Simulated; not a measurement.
**CH$_{4}$BrSn (SMILES [CH2][SnH2][Br]) (doublet): density, localisation and related maps**

```yaml
atoms:
  - { symbol: C, position_ang: [-0.3728, -1.2618, 0.8133] }
  - { symbol: Br, position_ang: [-1.5674, 1.1515, -1.7729] }
  - { symbol: Sn, position_ang: [0.3491, 0.3503, -0.3444] }
  - { symbol: H, position_ang: [-0.3765, -2.2887, 0.4320] }
  - { symbol: H, position_ang: [0.7950, 1.6882, 0.6207] }
  - { symbol: H, position_ang: [1.5664, -0.1362, -1.4407] }
  - { symbol: H, position_ang: [-0.8521, -1.1038, 1.7856] }
```

Geometry: r2SCAN-D4/def2-SVP; core potentials replace the inner electrons of Sn.

Method: isolated molecule in a Gaussian basis; Kohn-Sham density functional theory, functional PBE0.

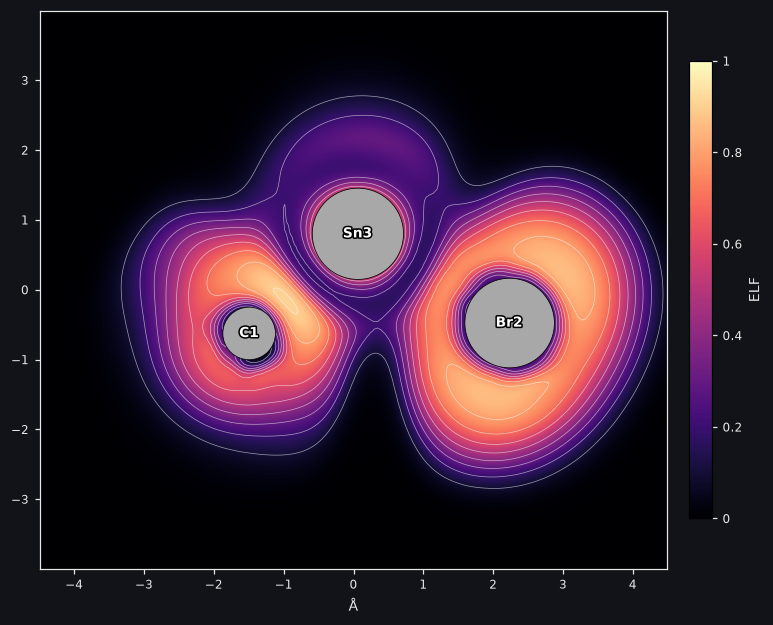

Figure 1. ELF on the plane of atoms C1, Sn3 and Br2. Grey discs cover the atomic cores.

Question: Read the bonding off the picture.

Answer: Atoms in the plane: C, Br and Sn. C–Sn (2.11 Å): the ELF peaks at about 0.90 in the valence shell of C, 0.7 Å from its nucleus, and drops to about 0.20 between the two atoms. Sn–Br (2.52 Å): the ELF peaks at about 0.75 in the valence shell of Br, 1.0 Å from its nucleus, and drops to about 0.15 between the two atoms. The ELF also peaks beside Br2, away from the bonds: non-bonding electrons, paired or unpaired.

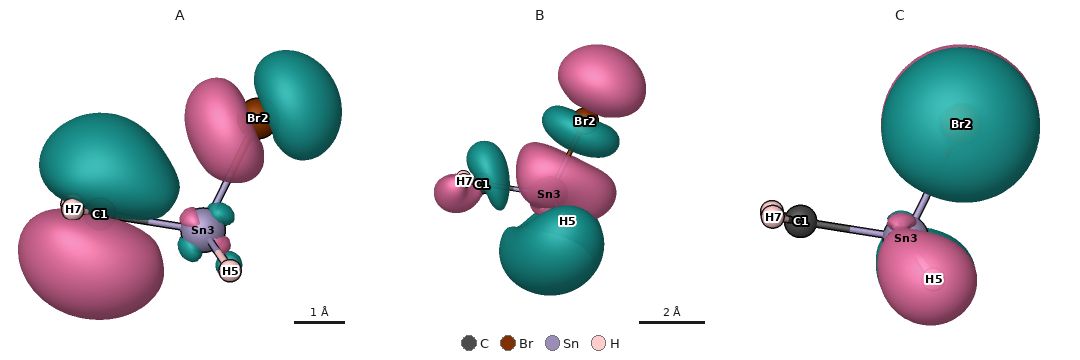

Figure 2. Three frontier orbitals at ±0.06 Å⁻³ᐟ² (teal and pink are the two phases), in no order.

Question: Which picture is the HOMO−1, the HOMO and the LUMO? All are α orbitals.

Answer: C is the HOMO−1 (α) (−8.04 eV). By Hirshfeld shares it lies mainly on Br2 (about 85 %) and Sn3 (about 10 %); largely a lone pair of Br2. A is the HOMO (α) (−7.42 eV). It lies mainly on C1 (about 65 %), Br2 (about 15 %) and Sn3 (about 10 %). B is the LUMO (α) (−0.92 eV). Its weight (Hirshfeld) is mainly on Sn3 (about 45 %), Br2 (about 30 %), H6 (about 10 %), H5 (about 10 %) and C1 (about 5 %).

Question: What is the gap between the highest occupied and lowest empty α orbitals?

Answer: 6.50 eV between the orbital energies.

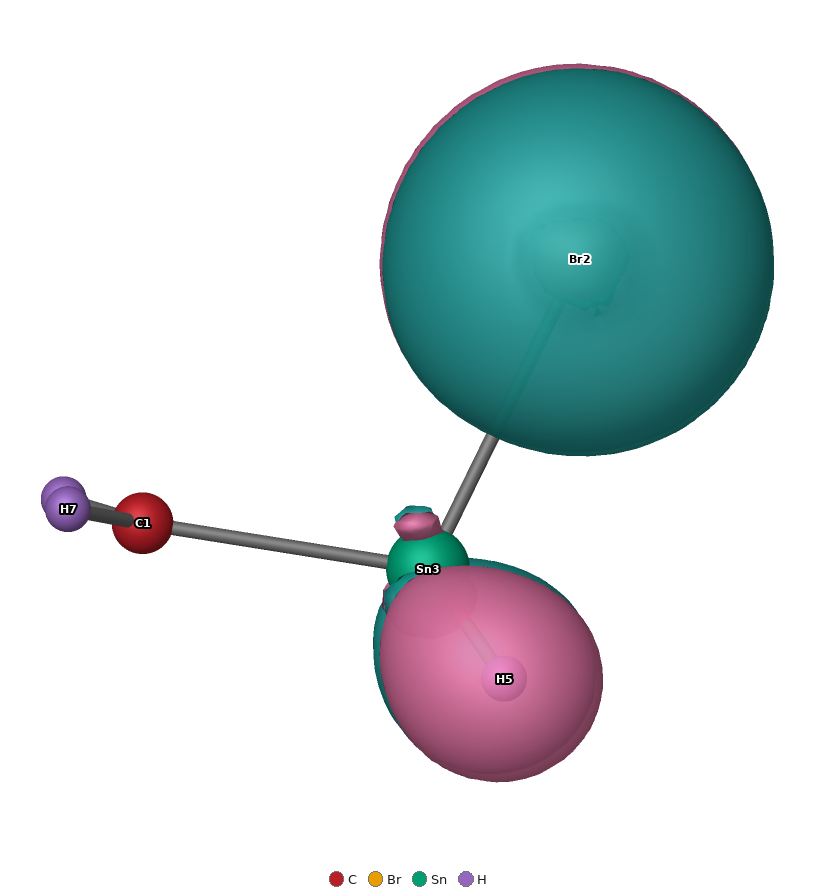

Figure 3. The HOMO−1 (α) at ±0.08 Å⁻³ᐟ² (teal and pink are the two phases), seen at a tilt.

Question: Where does this orbital lie, and at what energy?

Answer: It lies mainly on Br2 (about 85 %) and Sn3 (about 10 %); largely a lone pair of Br2. Its energy is −8.04 eV.

The run behind this (7 atoms in its input) took 7.8 s (wall time) on 2 threads of Intel Xeon Platinum 8488C (Sapphire Rapids). Launch command: `dft run input.yaml --threads 2 --pin off --max-ram 4350MiB --events-out events.jsonl --progress --plain --runs-dir runs`. The host was shared with other jobs. The program was a development build.
